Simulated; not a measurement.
```xyz
12

Si   -0.6347   -0.8161   -1.0881
C     1.3599    1.4119    0.2164
O     0.4372   -1.5559   -1.8679
H     1.6874    0.6133   -0.4521
H    -1.4204    0.3015   -1.6793
C    -1.2002   -1.1986    0.6294
H     0.3820    1.7919   -0.0875
H     1.3107    1.0413    1.2399
H     2.0774    2.2301    0.1608
H    -1.2498   -0.2840    1.2264
H    -0.5379   -1.9186    1.1102
H    -2.2116   -1.6168    0.5919
```

The product side of a reaction path; geometry: PBE0-D4/def2-TZVP.

All numbers below come from an electronic-structure code, RKS PBE0-D4/def2-TZVPP.

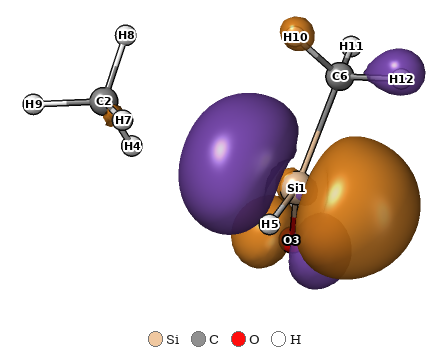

CH₄OSi···CH₄. The LUMO at ±0.15 Å⁻³ᐟ² (orange and purple are the two phases), seen across its widest extent.

Q: Where does this orbital lie, and at what energy?

A: By Hirshfeld shares it lies mainly on Si1 (about 60 %), O3 (about 15 %), C6 (about 5 %) and H5 (about 5 %). Its energy is −1.26 eV.

Cost: the PBE0-D4/def2-TZVPP run behind this (12 atoms in its input) needed 2.4 s of wall time on 4 threads of Arm Neoverse V1. The host was shared, so the time is rough. The program was a development build.
